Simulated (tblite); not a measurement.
## Frequency calculation of C$_{2}$H$_{4}$F$_{4}$PSi

C$_{2}$H$_{4}$F$_{4}$PSi, multiplicity 2, computed with GFN2-xTB harmonic vibrations, gas phase (tblite 0.8.0).

It belongs to a series of runs on one base structure; here: H removed from sp3 C.

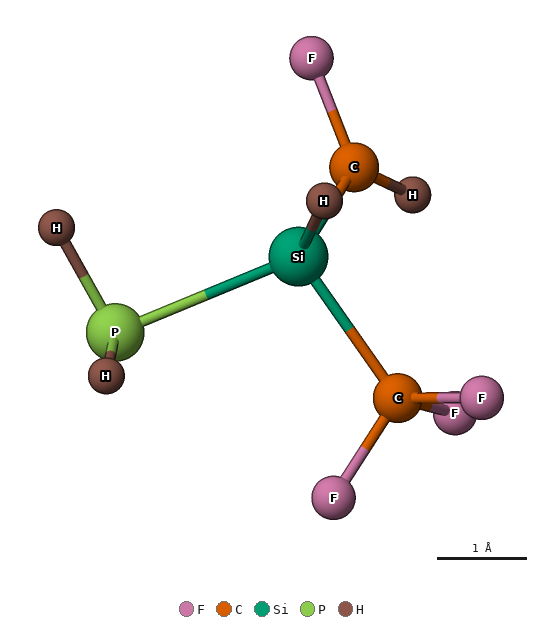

**Figure 1.** The structure (ball-and-stick view, seen at a tilt). Bond lengths as drawn: C–F 1.34 to 1.35 Å, C–H 1.08 Å, C–Si 1.84 to 1.95 Å, H–P 1.39 Å, H–Si 1.47 Å and P–Si 2.25 Å.

## Input file
```
{"job": {"kind": "ir", "xc": "GFN2-xTB", "basis": "xTB"}, "charge": 0, "multiplicity": 2}
F      0.433537     2.733416     1.074805
C     -0.360078     1.706317     0.754708
Si     0.302797     0.314083    -0.257640
P      1.677312    -1.091359     0.841119
C     -1.263466    -0.799704    -0.572950
F     -0.981202    -2.111852    -0.422096
F     -1.749725    -0.667604    -1.820395
F     -2.287118    -0.537877     0.260696
H     -1.319301     1.774817     1.248645
H      0.727005     0.755160    -1.593286
H      2.788354    -0.262802     0.753984
H      2.033083    -1.813279    -0.293619
```

The first line tells a small driver script what to run in tblite; the rest is the geometry in Å.

Run on 1 CPU thread, shared host.

Run as:
```bash
OMP_NUM_THREADS=1 python <driver script> task.json out
```

## Log
```
mode    cm-1     km/mol
  1      11.0      0.32
  2      60.8      2.41
  3      82.5      3.87
  4     101.8      8.91
  5     112.8      7.68
  6     146.4      2.52
  7     233.1      2.82
  8     240.3      4.85
  9     270.3      4.72
 10     371.2     34.76
 11     414.4     65.40
 12     457.7     23.09
 13     461.1      8.01
 14     476.0     38.15
 15     554.3    108.15
 16     629.5     91.89
 17     654.8      2.85
 18     672.8      8.17
 19     696.6     36.80
 20     781.2     17.50
 21    1019.5    163.68
 22    1036.3    187.33
 23    1117.8     22.14
 24    1139.8    131.45
 25    1156.7     78.73
 26    1266.9    116.02
 27    2201.5    172.06
 28    2272.9     67.38
 29    2347.4    111.16
 30    3056.1      5.38
```

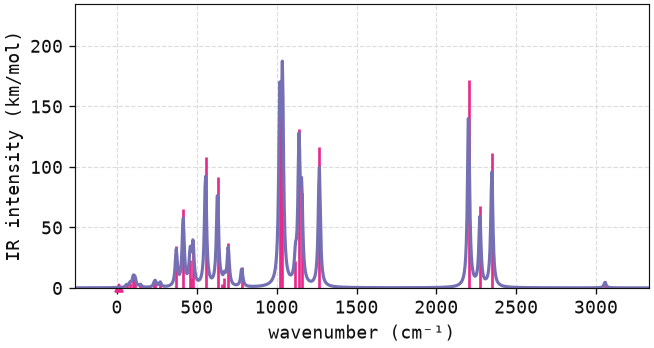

**Figure 2.** Harmonic infrared spectrum, unscaled: sticks (degenerate modes added up, dark ones marked on the axis) with a Lorentzian envelope of 16 cm⁻¹ full width, scaled to the tallest stick. 30 modes from 11 to 3056 cm⁻¹, none imaginary. The strongest line is at 1036 cm⁻¹ (187 km/mol).

## Key numbers

- outcome: converged
- total energy: −800.4048 eV
- zero-point energy: 34.3720 kcal/mol
- peak memory: 0.18 GiB

Time and hardware: the GFN2-xTB harmonic vibrations run behind this (12 atoms in its input) took 0.44 s on one thread of Arm Neoverse V1. The machine was shared with other jobs.
